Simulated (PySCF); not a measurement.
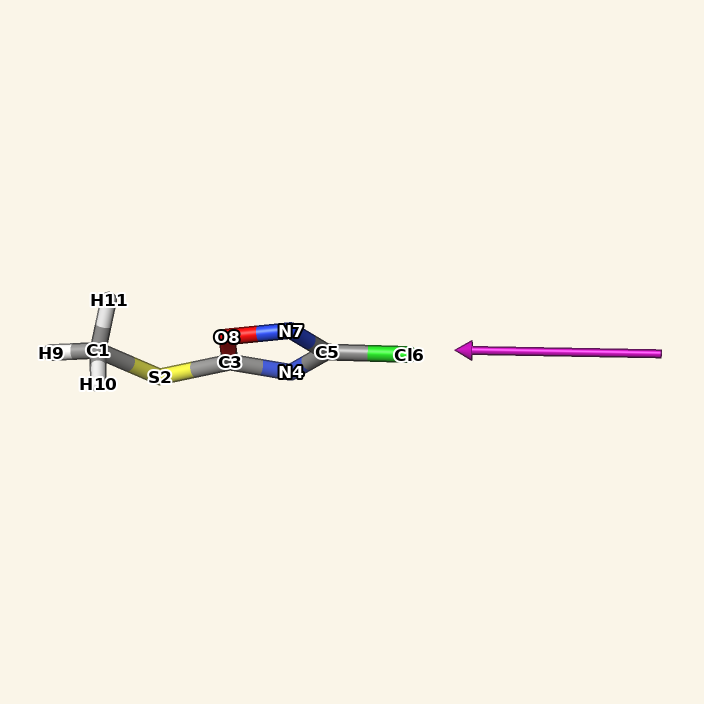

The arrow beside the molecule shows the direction of the dipole moment, from the negative to the positive end (its length means nothing). Geometry: an end point of a reaction path computed with GFN2-xTB. Method: PBE0/pcSseg-1, gas phase (PySCF 2.14.0).

How large is the dipole moment?

Answer. 3.32 D; it points from the side of Cl6 to the side of H9 (the outermost atoms at the two ends).

The PBE0/pcSseg-1 NMR shielding run behind this (11 atoms in its input) needed 17 s (wall time) on one thread of Intel Xeon Platinum 8488C, with a peak memory of 0.84 GiB. The host was shared with other jobs, which can slow a run.
